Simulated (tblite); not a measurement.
Geometry relaxation, with input and output: C5H3F2S2 (charge −1)

C5H3F2S2, charge −1, computed with GFN2-xTB geometry optimisation, gas phase (tblite 0.8.0).

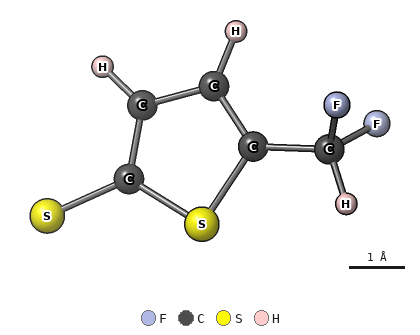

*The structure as given in the input (ball-and-stick view, seen at a tilt).*

Bond lengths as drawn: C–C 1.38 to 1.49 Å, C–F 1.35 to 1.37 Å, C–H 1.08 to 1.09 Å and C–S 1.69 to 1.71 Å.

**Input file**
```
{"job": {"kind": "relax", "xc": "GFN2-xTB", "basis": "xTB"}, "charge": -1, "multiplicity": 1}
F     -2.596300    -0.170700    -0.976500
C     -1.987600     0.416100     0.082000
F     -2.499600    -0.201900     1.196700
C     -0.513000     0.232900     0.015500
C      0.206800    -0.954300    -0.016700
C      1.610500    -0.722700    -0.086000
C      1.915500     0.623100    -0.081800
S      3.519800     1.169700    -0.137200
S      0.526800     1.589200    -0.001800
H     -2.289400     1.461200     0.124400
H     -0.251500    -1.935200    -0.019100
H      2.359200    -1.508200    -0.125600
```

The first line tells a small driver script what to run in tblite; the rest is the geometry in Å.

Hardware: 1 CPU thread, shared host.

Launch command:
```bash
OMP_NUM_THREADS=1 python <driver script> task.json out
```

**What the program printed**
```
step      E/eV     max force
  0    -773.46431    2.367
  1    -773.60687    0.783
  2    -773.63043    0.282
  3    -773.63808    0.206
  4    -773.64492    0.246
  5    -773.65027    0.188
  6    -773.65297    0.119
  7    -773.65406    0.071
  8    -773.65459    0.071
  9    -773.65488    0.049
 10    -773.65501    0.026
 11    -773.65508    0.022
 12    -773.65513    0.024
 13    -773.65517    0.025
 14    -773.65521    0.016
 15    -773.65523    0.015
 16    -773.65524    0.009
```

**Trajectory as extended XYZ (Å, eV, eV/Å), 17 frames, from step=0 to step=16**
```
12
Properties=species:S:1:pos:R:3:forces:R:3 step=0 energy=-773.46431
F    -2.5963   -0.1707   -0.9765   -0.5570  -0.2160  -0.2590
C    -1.9876    0.4161    0.0820    1.2550  -0.3030   0.2880
F    -2.4996   -0.2019    1.1967   -0.3770  -0.0940   0.0040
C    -0.5130    0.2329    0.0155   -0.4230  -1.2100   0.0580
C     0.2068   -0.9543   -0.0167    0.7440   0.5960  -0.1590
C     1.6105   -0.7227   -0.0860   -1.6100  -0.6980   0.1170
C     1.9155    0.6231   -0.0818    2.1940  -0.8860  -0.0790
S     3.5198    1.1697   -0.1372   -0.2930   0.2510   0.0010
S     0.5268    1.5892   -0.0018   -0.6460   1.7060   0.0340
H    -2.2894    1.4612    0.1244   -0.0860   0.2900  -0.0400
H    -0.2515   -1.9352   -0.0191    0.0490   0.2170   0.0260
H     2.3592   -1.5082   -0.1256   -0.2510   0.3470   0.0100
12
Properties=species:S:1:pos:R:3:forces:R:3 step=1 energy=-773.60687
F    -2.6043   -0.1738   -0.9802   -0.3560  -0.0790   0.0050
C    -1.9697    0.4118    0.0862    0.3180  -0.1460   0.0930
F    -2.5050   -0.2033    1.1968   -0.3090  -0.0730  -0.0450
C    -0.5191    0.2156    0.0163    0.1130   0.0250   0.0450
C     0.2175   -0.9458   -0.0190   -0.3890  -0.3410  -0.0830
C     1.5876   -0.7327   -0.0843    0.2030  -0.0350   0.0240
C     1.9469    0.6104   -0.0830    0.5030  -0.6000  -0.0010
S     3.5156    1.1733   -0.1371    0.1410   0.2640  -0.0140
S     0.5176    1.6136   -0.0013   -0.1400   0.4410  -0.0110
H    -2.2907    1.4653    0.1238    0.1320  -0.0810  -0.0480
H    -0.2508   -1.9321   -0.0187    0.1650   0.3790   0.0200
H     2.3556   -1.5032   -0.1254   -0.3790   0.2450   0.0150
12
Properties=species:S:1:pos:R:3:forces:R:3 step=2 energy=-773.63043
F    -2.6113   -0.1755   -0.9806   -0.2160  -0.0200   0.1130
C    -1.9620    0.4088    0.0883   -0.0870  -0.0730   0.0160
F    -2.5109   -0.2047    1.1960   -0.2220  -0.0520  -0.0790
C    -0.5179    0.2138    0.0172    0.2310   0.0940   0.0340
C     0.2123   -0.9505   -0.0207    0.0220   0.1670  -0.0660
C     1.5880   -0.7345   -0.0837   -0.1120   0.0070   0.0270
C     1.9594    0.5987   -0.0831    0.1370  -0.1620   0.0190
S     3.5175    1.1782   -0.1374    0.1790   0.2170  -0.0140
S     0.5140    1.6242   -0.0014    0.0680  -0.0020  -0.0250
H    -2.2886    1.4645    0.1229    0.1850  -0.1690  -0.0420
H    -0.2480   -1.9252   -0.0184   -0.0200   0.0100   0.0140
H     2.3487   -1.4984   -0.1251   -0.1650  -0.0150   0.0040
12
Properties=species:S:1:pos:R:3:forces:R:3 step=3 energy=-773.63808
F    -2.6173   -0.1764   -0.9788   -0.1390  -0.0040   0.1260
C    -1.9611    0.4065    0.0892   -0.0830  -0.1020  -0.0160
F    -2.5166   -0.2060    1.1944   -0.1620  -0.0410  -0.0760
C    -0.5136    0.2145    0.0181   -0.0230   0.1820   0.0350
C     0.2116   -0.9484   -0.0224    0.0120   0.0590  -0.0420
C     1.5855   -0.7352   -0.0830    0.0270   0.0130   0.0100
C     1.9661    0.5923   -0.0829    0.0660   0.0880   0.0210
S     3.5211    1.1835   -0.1377    0.1010   0.1430  -0.0100
S     0.5141    1.6276   -0.0019    0.1710  -0.1080  -0.0270
H    -2.2847    1.4613    0.1219    0.1650  -0.1190  -0.0310
H    -0.2476   -1.9232   -0.0180   -0.0360  -0.0010   0.0090
H     2.3439   -1.4973   -0.1250   -0.1000  -0.1100   0.0010
12
Properties=species:S:1:pos:R:3:forces:R:3 step=4 energy=-773.64492
F    -2.6255   -0.1774   -0.9747   -0.0760  -0.0180   0.0780
C    -1.9611    0.4022    0.0898   -0.0770  -0.0510  -0.0250
F    -2.5250   -0.2081    1.1914   -0.1000  -0.0440  -0.0370
C    -0.5115    0.2189    0.0196   -0.1070   0.0390   0.0190
C     0.2109   -0.9462   -0.0247   -0.0010   0.0930  -0.0090
C     1.5842   -0.7357   -0.0822    0.0820   0.0760  -0.0040
C     1.9741    0.5887   -0.0822   -0.0180   0.1890   0.0180
S     3.5259    1.1911   -0.1382    0.0360   0.0750  -0.0050
S     0.5176    1.6290   -0.0028    0.2120  -0.1230  -0.0210
H    -2.2781    1.4564    0.1204    0.1130  -0.0380  -0.0150
H    -0.2478   -1.9209   -0.0175   -0.0470  -0.0010   0.0020
H     2.3374   -1.4986   -0.1249   -0.0180  -0.1970  -0.0020
12
Properties=species:S:1:pos:R:3:forces:R:3 step=5 energy=-773.65027
F    -2.6343   -0.1787   -0.9698   -0.0270  -0.0350   0.0080
C    -1.9626    0.3976    0.0899   -0.0440  -0.0110  -0.0120
F    -2.5344   -0.2108    1.1883   -0.0400  -0.0380   0.0060
C    -0.5112    0.2225    0.0212   -0.1500  -0.0310   0.0020
C     0.2101   -0.9421   -0.0269    0.0560   0.0040   0.0180
C     1.5847   -0.7343   -0.0816    0.0910   0.0490  -0.0150
C     1.9807    0.5886   -0.0813   -0.0350   0.1850   0.0090
S     3.5309    1.1992   -0.1387   -0.0160   0.0230   0.0000
S     0.5248    1.6282   -0.0041    0.1440  -0.0710  -0.0100
H    -2.2701    1.4516    0.1188    0.0420   0.0560   0.0020
H    -0.2488   -1.9188   -0.0170   -0.0230   0.0540  -0.0060
H     2.3314   -1.5036   -0.1248    0.0010  -0.1860  -0.0020
12
Properties=species:S:1:pos:R:3:forces:R:3 step=6 energy=-773.65297
F    -2.6398   -0.1802   -0.9670   -0.0090  -0.0380  -0.0340
C    -1.9645    0.3950    0.0898   -0.0250   0.0180   0.0030
F    -2.5404   -0.2131    1.1866   -0.0110  -0.0250   0.0250
C    -0.5130    0.2240    0.0221   -0.0580  -0.0840  -0.0120
C     0.2109   -0.9398   -0.0278    0.0610   0.0080   0.0300
C     1.5864   -0.7328   -0.0815    0.0830   0.0100  -0.0170
C     1.9837    0.5914   -0.0807   -0.0230   0.0790   0.0000
S     3.5337    1.2043   -0.1390   -0.0260   0.0100   0.0020
S     0.5310    1.6265   -0.0049    0.0290  -0.0160   0.0010
H    -2.2649    1.4498    0.1179   -0.0040   0.0870   0.0110
H    -0.2497   -1.9164   -0.0169   -0.0010   0.0670  -0.0090
H     2.3278   -1.5095   -0.1247   -0.0150  -0.1180   0.0000
12
Properties=species:S:1:pos:R:3:forces:R:3 step=7 energy=-773.65406
F    -2.6420   -0.1814   -0.9666   -0.0020  -0.0230  -0.0300
C    -1.9659    0.3945    0.0898   -0.0100   0.0170   0.0070
F    -2.5429   -0.2144    1.1865   -0.0010  -0.0060   0.0160
C    -0.5145    0.2232    0.0222   -0.0040  -0.0430  -0.0130
C     0.2124   -0.9386   -0.0276    0.0650  -0.0120   0.0250
C     1.5887   -0.7320   -0.0818    0.0410  -0.0050  -0.0120
C     1.9840    0.5939   -0.0804    0.0060  -0.0110  -0.0060
S     3.5343    1.2065   -0.1391   -0.0180   0.0170   0.0020
S     0.5339    1.6253   -0.0052   -0.0500   0.0090   0.0060
H    -2.2630    1.4507    0.1178   -0.0170   0.0640   0.0110
H    -0.2501   -1.9144   -0.0170    0.0140   0.0580  -0.0090
H     2.3262   -1.5140   -0.1247   -0.0230  -0.0650   0.0010
12
Properties=species:S:1:pos:R:3:forces:R:3 step=8 energy=-773.65459
F    -2.6427   -0.1823   -0.9670    0.0030  -0.0040  -0.0110
C    -1.9668    0.3946    0.0898   -0.0030   0.0120   0.0030
F    -2.5437   -0.2150    1.1867    0.0020   0.0080   0.0020
C    -0.5153    0.2221    0.0220    0.0300  -0.0180  -0.0100
C     0.2144   -0.9383   -0.0269    0.0270   0.0080   0.0180
C     1.5904   -0.7317   -0.0822    0.0230  -0.0230  -0.0060
C     1.9841    0.5949   -0.0804    0.0200  -0.0360  -0.0070
S     3.5342    1.2076   -0.1390   -0.0100   0.0240   0.0020
S     0.5341    1.6248   -0.0052   -0.0700   0.0090   0.0070
H    -2.2626    1.4524    0.1180   -0.0150   0.0230   0.0090
H    -0.2501   -1.9126   -0.0172    0.0170   0.0270  -0.0070
H     2.3252   -1.5171   -0.1247   -0.0240  -0.0310   0.0010
12
Properties=species:S:1:pos:R:3:forces:R:3 step=9 energy=-773.65488
F    -2.6430   -0.1828   -0.9674    0.0090   0.0110   0.0060
C    -1.9673    0.3949    0.0899    0.0050   0.0030  -0.0020
F    -2.5442   -0.2151    1.1869    0.0040   0.0170  -0.0080
C    -0.5153    0.2211    0.0217    0.0180   0.0140  -0.0040
C     0.2159   -0.9380   -0.0262    0.0080   0.0040   0.0080
C     1.5919   -0.7321   -0.0825   -0.0010  -0.0100   0.0000
C     1.9845    0.5950   -0.0806    0.0140  -0.0370  -0.0070
S     3.5339    1.2086   -0.1390   -0.0040   0.0280   0.0010
S     0.5329    1.6247   -0.0051   -0.0490   0.0010   0.0050
H    -2.2627    1.4537    0.1183   -0.0090  -0.0090   0.0050
H    -0.2497   -1.9111   -0.0175    0.0150   0.0010  -0.0040
H     2.3242   -1.5196   -0.1247   -0.0110  -0.0220   0.0000
12
Properties=species:S:1:pos:R:3:forces:R:3 step=10 energy=-773.65501
F    -2.6431   -0.1829   -0.9674    0.0110   0.0150   0.0090
C    -1.9674    0.3950    0.0900    0.0060   0.0010  -0.0040
F    -2.5444   -0.2149    1.1868    0.0050   0.0170  -0.0080
C    -0.5151    0.2209    0.0215    0.0080   0.0110   0.0000
C     0.2167   -0.9378   -0.0258   -0.0130   0.0080   0.0030
C     1.5926   -0.7324   -0.0826   -0.0020  -0.0140   0.0020
C     1.9851    0.5944   -0.0808    0.0070  -0.0090  -0.0050
S     3.5336    1.2097   -0.1389   -0.0070   0.0250   0.0010
S     0.5316    1.6247   -0.0050   -0.0150  -0.0050   0.0020
H    -2.2628    1.4542    0.1185   -0.0050  -0.0200   0.0030
H    -0.2493   -1.9103   -0.0177    0.0120  -0.0140  -0.0030
H     2.3235   -1.5212   -0.1246   -0.0070  -0.0150   0.0000
12
Properties=species:S:1:pos:R:3:forces:R:3 step=11 energy=-773.65508
F    -2.6430   -0.1827   -0.9673    0.0090   0.0120   0.0040
C    -1.9673    0.3951    0.0899    0.0070   0.0000  -0.0030
F    -2.5445   -0.2145    1.1866    0.0050   0.0130  -0.0020
C    -0.5149    0.2209    0.0214   -0.0060   0.0080   0.0020
C     0.2169   -0.9376   -0.0255   -0.0090  -0.0030  -0.0010
C     1.5930   -0.7328   -0.0827   -0.0070  -0.0010   0.0030
C     1.9856    0.5939   -0.0809   -0.0040   0.0000  -0.0030
S     3.5334    1.2108   -0.1389   -0.0080   0.0210   0.0010
S     0.5307    1.6246   -0.0049    0.0110  -0.0060   0.0000
H    -2.2629    1.4541    0.1187   -0.0030  -0.0140   0.0010
H    -0.2488   -1.9101   -0.0179    0.0080  -0.0160  -0.0010
H     2.3230   -1.5224   -0.1246   -0.0030  -0.0140   0.0000
12
Properties=species:S:1:pos:R:3:forces:R:3 step=12 energy=-773.65513
F    -2.6428   -0.1823   -0.9671    0.0060   0.0070  -0.0040
C    -1.9671    0.3951    0.0898    0.0040   0.0020  -0.0010
F    -2.5445   -0.2140    1.1865    0.0040   0.0070   0.0040
C    -0.5148    0.2211    0.0214   -0.0050  -0.0030   0.0030
C     0.2169   -0.9375   -0.0253   -0.0080  -0.0050  -0.0020
C     1.5930   -0.7331   -0.0826   -0.0030  -0.0030   0.0030
C     1.9859    0.5935   -0.0811   -0.0070   0.0090  -0.0010
S     3.5331    1.2119   -0.1389   -0.0120   0.0160   0.0000
S     0.5304    1.6245   -0.0048    0.0240  -0.0040  -0.0010
H    -2.2631    1.4537    0.1188   -0.0020  -0.0030   0.0000
H    -0.2483   -1.9102   -0.0180    0.0050  -0.0140   0.0000
H     2.3225   -1.5234   -0.1246   -0.0060  -0.0070   0.0000
12
Properties=species:S:1:pos:R:3:forces:R:3 step=13 energy=-773.65517
F    -2.6425   -0.1819   -0.9671    0.0020   0.0010  -0.0100
C    -1.9669    0.3952    0.0897    0.0010   0.0020   0.0020
F    -2.5443   -0.2134    1.1864    0.0020   0.0000   0.0090
C    -0.5148    0.2212    0.0214   -0.0030  -0.0080   0.0030
C     0.2167   -0.9375   -0.0252    0.0010  -0.0110  -0.0040
C     1.5930   -0.7334   -0.0825   -0.0030   0.0030   0.0020
C     1.9859    0.5933   -0.0813   -0.0080   0.0050   0.0010
S     3.5326    1.2133   -0.1388   -0.0110   0.0110   0.0000
S     0.5304    1.6243   -0.0047    0.0250  -0.0020  -0.0010
H    -2.2633    1.4533    0.1189   -0.0010   0.0090  -0.0010
H    -0.2478   -1.9107   -0.0181    0.0030  -0.0100   0.0000
H     2.3220   -1.5244   -0.1246   -0.0070   0.0000   0.0000
12
Properties=species:S:1:pos:R:3:forces:R:3 step=14 energy=-773.65521
F    -2.6421   -0.1814   -0.9673   -0.0010  -0.0030  -0.0110
C    -1.9666    0.3954    0.0897   -0.0020   0.0030   0.0040
F    -2.5441   -0.2128    1.1865   -0.0010  -0.0050   0.0090
C    -0.5147    0.2211    0.0215    0.0030  -0.0100   0.0020
C     0.2166   -0.9377   -0.0252    0.0040  -0.0090  -0.0040
C     1.5930   -0.7337   -0.0824    0.0000   0.0000   0.0000
C     1.9858    0.5932   -0.0815   -0.0030   0.0010   0.0020
S     3.5319    1.2148   -0.1388   -0.0090   0.0070  -0.0010
S     0.5309    1.6240   -0.0047    0.0150  -0.0010  -0.0010
H    -2.2635    1.4532    0.1190    0.0010   0.0160  -0.0020
H    -0.2472   -1.9113   -0.0182    0.0000  -0.0050   0.0010
H     2.3214   -1.5255   -0.1246   -0.0080   0.0070   0.0010
12
Properties=species:S:1:pos:R:3:forces:R:3 step=15 energy=-773.65523
F    -2.6418   -0.1811   -0.9676   -0.0010  -0.0030  -0.0060
C    -1.9665    0.3956    0.0897   -0.0020   0.0030   0.0030
F    -2.5440   -0.2125    1.1868   -0.0010  -0.0050   0.0050
C    -0.5147    0.2209    0.0216    0.0040  -0.0060   0.0020
C     0.2165   -0.9380   -0.0252    0.0040  -0.0060  -0.0030
C     1.5929   -0.7339   -0.0823   -0.0010   0.0010  -0.0010
C     1.9856    0.5931   -0.0816    0.0010  -0.0050   0.0030
S     3.5312    1.2159   -0.1388   -0.0040   0.0040  -0.0010
S     0.5315    1.6238   -0.0047    0.0020  -0.0020  -0.0010
H    -2.2637    1.4534    0.1190    0.0040   0.0140  -0.0030
H    -0.2469   -1.9119   -0.0183   -0.0010  -0.0020   0.0010
H     2.3209   -1.5260   -0.1246   -0.0040   0.0070   0.0000
12
Properties=species:S:1:pos:R:3:forces:R:3 step=16 energy=-773.65524
F    -2.6417   -0.1811   -0.9678    0.0000  -0.0010   0.0000
C    -1.9665    0.3957    0.0898   -0.0020   0.0020   0.0010
F    -2.5439   -0.2124    1.1870   -0.0010  -0.0030   0.0000
C    -0.5146    0.2207    0.0217    0.0020  -0.0030   0.0020
C     0.2166   -0.9382   -0.0253    0.0010  -0.0020  -0.0020
C     1.5929   -0.7339   -0.0823    0.0000  -0.0010  -0.0010
C     1.9856    0.5930   -0.0816    0.0020  -0.0030   0.0030
S     3.5309    1.2164   -0.1388   -0.0010   0.0030  -0.0020
S     0.5317    1.6237   -0.0047   -0.0050  -0.0030   0.0000
H    -2.2637    1.4537    0.1190    0.0050   0.0070  -0.0020
H    -0.2467   -1.9121   -0.0183   -0.0010  -0.0020   0.0010
H     2.3206   -1.5261   -0.1246    0.0000   0.0050   0.0000
```

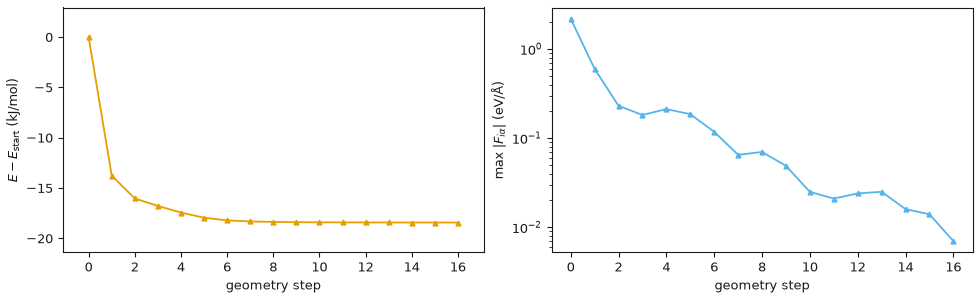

*Progress of the relaxation, step by step (steps are counted from 0).*

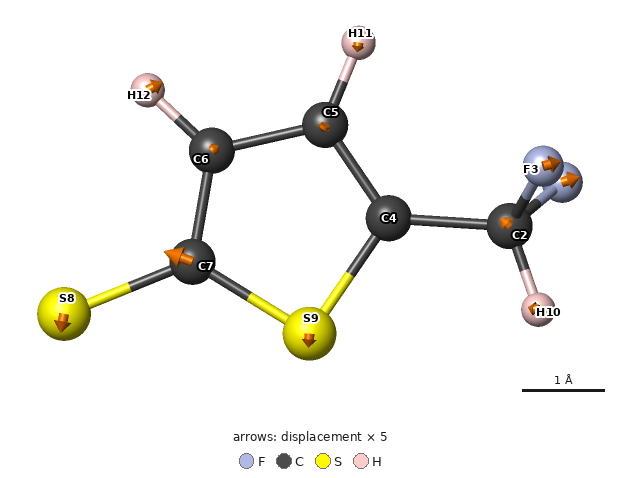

*The starting structure with the displacements as orange arrows, magnified 5 times (ball-and-stick view, seen on its broad side). The two geometries are laid on each other by the best rigid fit.*

The atom that moves furthest after the best rigid fit is C7 (0.076 Å). By element the largest moves are C 0.076 Å, S 0.048 Å, F 0.047 Å, H 0.043 Å. Among the contacts that change: C7–S9 1.694 → 1.784 Å, C4–S9 1.709 → 1.750 Å, C5–C6 1.424 → 1.393 Å, C7–S8 1.696 → 1.667 Å. Among the angles that change: C6–C7–S8 121.6° → 128.4°, S8–C7–S9 126.4° → 122.7°, C6–C7–S9 112.0° → 108.8°. After 16 geometry steps the energy has fallen by 18.4 kJ/mol. The largest force component goes from 2.2 to 0.007 eV/Å. (Atoms are counted from 1 in the order of the input.)

**Summary**

- outcome: converged
- total energy: −773.6552 eV
- peak memory: 0.17 GiB

The GFN2-xTB geometry optimisation behind this (12 atoms in its input) took 0.1 s of wall time on one thread of Arm Neoverse V2. The machine was shared with other jobs.
